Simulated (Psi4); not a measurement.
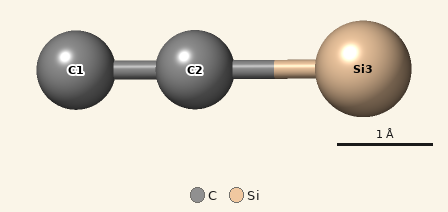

*The input geometry (ball-and-stick view, seen on its broad side; atoms are numbered from 1 in the order of the input).*

Bond lengths as drawn: C–C 1.26 Å and C–Si 1.78 Å.

## C₂Si: single-point calculation (part 1 of 4)

C₂Si (Silicon dicarbide), computed with BCCD/DZ, RHF, DKH2 (Psi4 1.11).

The geometry comes from this level: GFN2-xTB.

The input (job.json)
```
{
  "schema_name": "qcschema_input",
  "schema_version": 1,
  "molecule": {
    "schema_name": "qcschema_molecule",
    "schema_version": 2,
    "symbols": ["C", "C", "Si"],
    "geometry": [-2.1010542, 1.39369191, -0.98789213, -0.25543428, 0.16860136, -0.12018658, 2.35648848, -1.56231218, 1.10807871],
    "molecular_charge": 0,
    "molecular_multiplicity": 1,
    "fix_symmetry": "c1"
  },
  "driver": "energy",
  "model": {
    "method": "bccd",
    "basis": "DZ"
  },
  "keywords": {
    "reference": "rhf",
    "scf_type": "pk",
    "relativistic": "dkh",
    "dkh_order": 2
  }
}
```

Launch command:
```bash
psi4 --qcschema job.json -n 1 --memory 1600MB
```

What the program printed
```
Psi4 1.11 release

Relativistic analytic gradients are not implemented yet, re-routing to finite differences.

   => Loading Basis Set <=

    Name: DZ
    Role: ORBITAL
    Keyword: BASIS

         ---------------------------------------------------------
                                   SCF
                              RHF Reference
                        1 Threads,   1525 MiB Core
         ---------------------------------------------------------

  ==> Geometry <==

    Molecular point group: c1
    Full point group: Cs

    Geometry (in Bohr), charge = 0, multiplicity = 1:

       Center              X                  Y                   Z               Mass
    ------------   -----------------  -----------------  -----------------  -----------------
         C           -3.117653558626     1.881396900310     0.000000000000    12.000000000000
         C           -1.081176833036     0.651423237002     0.000000000000    12.000000000000
         SI           1.800982843399    -1.086389586437    -0.000000000000    27.976926534650

  Running in c1 symmetry.

  Rotational constants: A = 6591809.44769  B =      0.19934  C =      0.19934 [cm^-1]
  Rotational constants: A = 197617475699.20901  B =   5976.03618  C =   5976.03600 [MHz]
  Nuclear repulsion =   54.713062030247094

  Charge       = 0
  Multiplicity = 1
  Electrons    = 26
  Nalpha       = 13
  Nbeta        = 13

  ==> Algorithm <==

  SCF Algorithm Type is PK.
  DIIS enabled.
  MOM disabled.
  Fractional occupation disabled.
  Guess Type is SAD.
  Energy threshold   = 1.00e-08
  Density threshold  = 1.00e-08
  Integral threshold = 1.00e-12

  ==> Primary Basis <==

  Basis Set: DZ
    Blend: DZ
    Number of shells: 22
    Number of basis functions: 38
    Number of Cartesian functions: 38
    Spherical Harmonics?: false
    Max angular momentum: 1

   => Loading Basis Set <=

    Name: (DZ AUX)
    Role: DECON
    Keyword: BASIS_RELATIVISTIC

  ==> Integral Setup <==

  Using in-core PK algorithm.
   Calculation information:
      Number of atoms:                   3
      Number of AO shells:              22
      Number of primitives:             48
      Number of atomic orbitals:        38
      Number of basis functions:        38

      Integral cutoff                 1.00e-12
      Number of threads:                 1

  Performing in-core PK
  Using 549822 doubles for integral storage.
  We computed 28196 shell quartets total.
  Whereas there are 32131 unique shell quartets.

  ==> DiskJK: Disk-Based J/K Matrices <==

    J tasked:                  Yes
    K tasked:                  Yes
    wK tasked:                  No
    Memory [MiB]:             1144
    Schwarz Cutoff:          1E-12

    Computing 2-order Douglas-Kroll-Hess integrals.
    Adding Douglas-Kroll-Hess corrections to the potential integrals.
  Minimum eigenvalue in the overlap matrix is 4.1414291969E-03.
  Reciprocal condition number of the overlap matrix is 1.0413032975E-03.
    Using symmetric orthogonalization.

  ==> Pre-Iterations <==

  SCF Guess: Superposition of Atomic Densities via on-the-fly atomic UHF (no occupation information).

   -------------------------
    Irrep   Nso     Nmo
   -------------------------
     A         38      38
   -------------------------
    Total      38      38
   -------------------------

  ==> Iterations <==

                        Total Energy        Delta E     RMS |[F,P]|

   @RHF iter SAD:  -363.83700821334861   -3.63837e+02   0.00000e+00
   @RHF iter   1:  -364.92306525885687   -1.08606e+00   8.50035e-03 ADIIS/DIIS
   @RHF iter   2:  -364.95704801394652   -3.39828e-02   7.81712e-03 ADIIS/DIIS
   @RHF iter   3:  -365.02296288647074   -6.59149e-02   6.38094e-04 ADIIS/DIIS
   @RHF iter   4:  -365.02373974242420   -7.76856e-04   2.10179e-04 ADIIS/DIIS
   @RHF iter   5:  -365.02381729307729   -7.75507e-05   5.79222e-05 DIIS
   @RHF iter   6:  -365.02382202768661   -4.73461e-06   3.59662e-05 DIIS
   @RHF iter   7:  -365.02382328825757   -1.26057e-06   4.37336e-06 DIIS
   @RHF iter   8:  -365.02382332626854   -3.80110e-08   1.61345e-06 DIIS
   @RHF iter   9:  -365.02382333151121   -5.24267e-09   3.65271e-07 DIIS
   @RHF iter  10:  -365.02382333188643   -3.75223e-10   6.36897e-08 DIIS
   @RHF iter  11:  -365.02382333189649   -1.00613e-11   9.30091e-09 DIIS
  Energy and wave function converged.

  ==> Post-Iterations <==

    Orbital Energies [Eh]
    ---------------------

    Doubly Occupied:

       1A    -69.040016     2A    -11.287924     3A    -11.207470
       4A     -6.267509     5A     -4.339230     6A     -4.339230
       7A     -4.338219     8A     -1.016411     9A     -0.747254
      10A     -0.470949    11A     -0.408882    12A     -0.387879
      13A     -0.387879

    Virtual:

      14A     -0.021783    15A     -0.021783    16A      0.176945
      17A      0.220664    18A      0.220664    19A      0.314867
      20A      0.371790    21A      0.482313    22A      0.485280
      23A      0.485280    24A      0.536049    25A      0.536049
      26A      0.650421    27A      0.678085    28A      0.678085
      29A      0.973038    30A      1.194495    31A      1.290422
      32A      5.155868    33A      5.155868    34A      5.350371
      35A      5.891270    36A     23.639403    37A     23.978175
      38A    139.855890

    Final Occupation by Irrep:
              A
    DOCC [    13 ]
    NA   [    13 ]
    NB   [    13 ]

  @RHF Final Energy:  -365.02382333189649

   => Energetics <=

    Nuclear Repulsion Energy =             54.7130620302470945
    One-Electron Energy =                -610.9960677537554830
    Two-Electron Energy =                 191.2591823916118585
    Total Energy =                       -365.0238233318965513

Computation Completed

Properties will be evaluated at   0.000000,   0.000000,   0.000000 [a0]

Properties computed using the SCF density matrix

 Multipole Moments:

 ------------------------------------------------------------------------------------
     Multipole            Electronic (a.u.)      Nuclear  (a.u.)        Total (a.u.)
 ------------------------------------------------------------------------------------

 L = 1.  Multiply by 2.5417464519 to convert [e a0] to [Debye]
 Dipole X            :          1.8579707            0.0207775            1.8787481
 Dipole Y            :         -1.1206606           -0.0125334           -1.1331940
 Dipole Z            :          0.0000000           -0.0000000            0.0000000
 Magnitude           :                                                    2.1940427

 ------------------------------------------------------------------------------------

	total time  =          0 seconds =       0.00 minutes
   => Loading Basis Set <=

    Name: (DZ AUX)
    Role: DECON
    Keyword: BASIS_RELATIVISTIC

 MINTS: Wrapper to libmints.

   Calculation information:
      Number of threads:                 1
      Number of atoms:                   3
      Number of AO shells:              22
      Number of SO shells:              22
      Number of primitives:             48
      Number of atomic orbitals:        38
      Number of basis functions:        38

      Number of irreps:                  1
      Integral cutoff                 1.00e-12
      Number of functions per irrep: [  38 ]

 OEINTS: Overlap, kinetic, potential, dipole, and quadrupole integrals
         stored in file 35.

      Computing two-electron integrals...done
      Computed 135986 non-zero two-electron integrals.
        Stored in file 33.

	Wfn Parameters:
	--------------------
	Wavefunction         = BCCD
	Number of irreps     = 1
	Number of MOs        = 38
	Number of active MOs = 38
	AO-Basis             = NONE
	Semicanonical        = false
	Reference            = RHF
	Print Level          = 1

	IRREP	# MOs	# FZDC	# DOCC	# SOCC	# VIRT	# FZVR
	-----	-----	------	------	------	------	------
	 A	   38	    0	    13	    0	    25	    0
	Transforming integrals...
	IWL integrals will be retained.
	(OO|OO)...
	Presorting SO-basis two-electron integrals.
	Sorting File: SO Ints (nn|nn) nbuckets = 1
	Constructing frozen core operators
	Starting first half-transformation.
	Sorting half-transformed integrals.
	First half integral transformation complete.
	Starting second half-transformation.
	Two-electron integral transformation complete.
	(OO|OV)...
	Starting second half-transformation.
	Two-electron integral transformation complete.
	(OO|VV)...
	Starting second half-transformation.
	Two-electron integral transformation complete.
	(OV|OO)...
	Starting first half-transformation.
	Sorting half-transformed integrals.
	First half integral transformation complete.
	Starting second half-transformation.
	Two-electron integral transformation complete.
	(OV|OV)...
	Starting second half-transformation.
	Two-electron integral transformation complete.
	(OV|VV)...
	Starting second half-transformation.
	Two-electron integral transformation complete.
	(VV|OO)...
	Starting first half-transformation.
	Sorting half-transformed integrals.
	First half integral transformation complete.
	Starting second half-transformation.
	Two-electron integral transformation complete.
	(VV|OV)...
	Starting second half-transformation.
	Two-electron integral transformation complete.
	(VV|VV)...
	Starting second half-transformation.
	Two-electron integral transformation complete.
	Frozen core energy     =      0.00000000000000

	Size of irrep 0 of <ab|cd> integrals:      0.391 (MW) /      3.125 (MB)
	Total:                                     0.391 (MW) /      3.125 (MB)

	Size of irrep 0 of <ia|bc> integrals:      0.203 (MW) /      1.625 (MB)
	Total:                                     0.203 (MW) /      1.625 (MB)

	Size of irrep 0 of tijab amplitudes:       0.106 (MW) /      0.845 (MB)
	Total:                                     0.106 (MW) /      0.845 (MB)

	Nuclear Rep. energy          =     54.71306203024709
	SCF energy                   =   -365.02382333189649
	One-electron energy          =   -610.99606824111913
	Two-electron energy          =    191.25918287897557
	Reference energy             =   -365.02382333189644

	total time  =          0 seconds =       0.00 minutes
            **************************
            *                        *
            *        CCENERGY        *
            *                        *
            **************************

    Nuclear Rep. energy (wfn)     =   54.713062030247094
    SCF energy          (wfn)     = -365.023823331896494
    Reference energy    (file100) = -365.023823331896438

    Input parameters:
    -----------------
    Wave function   =     BCCD
    Reference wfn   =     RHF
    Brueckner       =     Yes
    Brueckner conv. =     5.0e-05
    Memory (Mbytes) =     1600.0
    Maxiter         =     50
    R_Convergence   =     1.0e-07
    E_Convergence   =     1.0e-06
    Restart         =     Yes
    DIIS            =     Yes
    AO Basis        =     NONE
    ABCD            =     NEW
    Cache Level     =     2
    Cache Type      =     LOW
    Print Level     =     1
    Num. of threads =     1
    # Amps to Print =     10
    Print MP2 Amps? =     No
    Analyze T2 Amps =     No
    Print Pair Ener =     No
    Local CC        =     No
    SCS-MP2         =     False
    SCSN-MP2        =     False
    SCS-CCSD        =     False

MP2 correlation energy -0.2905984854978245
                Solving CC Amplitude Equations
                ------------------------------
  Iter             Energy              RMS        T1Diag      D1Diag    New D1Diag    D2Diag
  ----     ---------------------    ---------   ----------  ----------  ----------   --------
     0        -0.290598485497824    0.000e+00    0.000000    0.000000    0.000000    0.164770
     1        -0.289683267974915    9.237e-02    0.012984    0.043264    0.043264    0.151070
     2        -0.301584608166201    3.603e-02    0.012990    0.041558    0.041558    0.164215
     3        -0.305488643050457    1.572e-02    0.015586    0.049322    0.049322    0.169907
     4        -0.305453078715595    3.810e-03    0.015896    0.050053    0.050053    0.170723
     5        -0.305492940959758    1.672e-03    0.016079    0.050393    0.050393    0.170859
     6        -0.305526761811936    5.313e-04    0.016137    0.050500    0.050500    0.170852
     7        -0.305520790931174    2.077e-04    0.016147    0.050492    0.050492    0.170822
     8        -0.305521194386600    6.827e-05    0.016149    0.050480    0.050480    0.170827
     9        -0.305521103808634    1.599e-05    0.016148    0.050475    0.050475    0.170828
    10        -0.305520917638989    6.501e-06    0.016148    0.050473    0.050473    0.170829
    11        -0.305521184965716    2.707e-06    0.016148    0.050471    0.050471    0.170829
    12        -0.305521102136264    1.172e-06    0.016148    0.050471    0.050471    0.170829
    13        -0.305521137705676    7.069e-07    0.016148    0.050471    0.050471    0.170829
    14        -0.305521141087648    4.272e-07    0.016148    0.050471    0.050471    0.170829
    15        -0.305521138518581    2.718e-07    0.016148    0.050471    0.050471    0.170829
    16        -0.305521142836409    1.185e-07    0.016148    0.050471    0.050471    0.170829
    17        -0.305521140433136    4.238e-08    0.016148    0.050471    0.050471    0.170829

    Iterations converged.

    Largest TIA Amplitudes:
             11   4         0.0345287728
             12   3         0.0345287654
             11   8         0.0261976587
             12   9         0.0261973520
              9   2        -0.0220665720
             12   1        -0.0211064394
             11   0        -0.0211064112
             10   2        -0.0170281948
             11  11         0.0136827514
             12  10         0.0136827446

    Largest TIjAb Amplitudes:
     12  12   1   1        -0.0685243914
     11  11   0   0        -0.0685243799
      9   9   1   1        -0.0610741060
      9   9   0   0        -0.0610741046
     11  11   4   4        -0.0589883958
     12  12   3   3        -0.0589883883
     11  12   0   1        -0.0530013509
     12  11   1   0        -0.0530013509
     11  12   4   3        -0.0390600221
     12  11   3   4        -0.0390600221

    SCF energy       (wfn)                    = -365.023823331896494
    Reference energy (file100)                = -365.023823331896438

    Opposite-spin MP2 correlation energy      =   -0.225134449305524
    Same-spin MP2 correlation energy          =   -0.065464036192300
    Singles MP2 correlation energy            =   -0.000000000000000
    MP2 correlation energy                    =   -0.290598485497824
      * MP2 total energy                      = -365.314421817394248

    Opposite-spin CCSD correlation energy     =   -0.249144025646568
    Same-spin CCSD correlation energy         =   -0.056377114786568
    Singles CCSD correlation energy           =    0.000000000000000
    CCSD correlation energy                   =   -0.305521140433136
      * CCSD total energy                     = -365.329344472329581

    Rotating orbitals.  Maximum T1 =  0.034528772830
Brueckner convergence check: False

	Wfn Parameters:
	--------------------
	Wavefunction         = BCCD
	Number of irreps     = 1
	Number of MOs        = 38
	Number of active MOs = 38
	AO-Basis             = NONE
	Semicanonical        = false
	Reference            = RHF
	Print Level          = 1

	IRREP	# MOs	# FZDC	# DOCC	# SOCC	# VIRT	# FZVR
	-----	-----	------	------	------	------	------
	 A	   38	    0	    13	    0	    25	    0
	Transforming integrals...
	IWL integrals will be retained.
	(OO|OO)...
	Presorting SO-basis two-electron integrals.
	Sorting File: SO Ints (nn|nn) nbuckets = 1
	Constructing frozen core operators
	Starting first half-transformation.
	Sorting half-transformed integrals.
	First half integral transformation complete.
	Starting second half-transformation.
	Two-electron integral transformation complete.
	(OO|OV)...
	Starting second half-transformation.
	Two-electron integral transformation complete.
	(OO|VV)...
	Starting second half-transformation.
	Two-electron integral transformation complete.
	(OV|OO)...
	Starting first half-transformation.
	Sorting half-transformed integrals.
	First half integral transformation complete.
	Starting second half-transformation.
	Two-electron integral transformation complete.
	(OV|OV)...
	Starting second half-transformation.
	Two-electron integral transformation complete.
	(OV|VV)...
	Starting second half-transformation.
	Two-electron integral transformation complete.
	(VV|OO)...
	Starting first half-transformation.
	Sorting half-transformed integrals.
	First half integral transformation complete.
	Starting second half-transformation.
	Two-electron integral transformation complete.
	(VV|OV)...
	Starting second half-transformation.
	Two-electron integral transformation complete.
	(VV|VV)...
	Starting second half-transformation.
	Two-electron integral transformation complete.
	Frozen core energy     =      0.00000000000000

	Size of irrep 0 of <ab|cd> integrals:      0.391 (MW) /      3.125 (MB)
	Total:                                     0.391 (MW) /      3.125 (MB)

	Size of irrep 0 of <ia|bc> integrals:      0.203 (MW) /      1.625 (MB)
	Total:                                     0.203 (MW) /      1.625 (MB)

	Size of irrep 0 of tijab amplitudes:       0.106 (MW) /      0.845 (MB)
	Total:                                     0.106 (MW) /      0.845 (MB)

	Nuclear Rep. energy          =     54.71306203024709
	SCF energy                   =   -365.02382333189649
	One-electron energy          =   -610.97708011739383
	Two-electron energy          =    191.24768473319247
	Reference energy             =   -365.01633335395422

	total time  =          0 seconds =       0.00 minutes
            **************************
            *                        *
            *        CCENERGY        *
            *                        *
            **************************

    Nuclear Rep. energy (wfn)     =   54.713062030247094
    SCF energy          (wfn)     = -365.329344472329581
    Reference energy    (file100) = -365.016333353954224
```

Run time: the Psi4 run behind this (3 atoms in its input) needed 10 s of wall time on one thread of Intel Xeon 6975P-C (Granite Rapids). The host was shared with other jobs, which can slow a run.
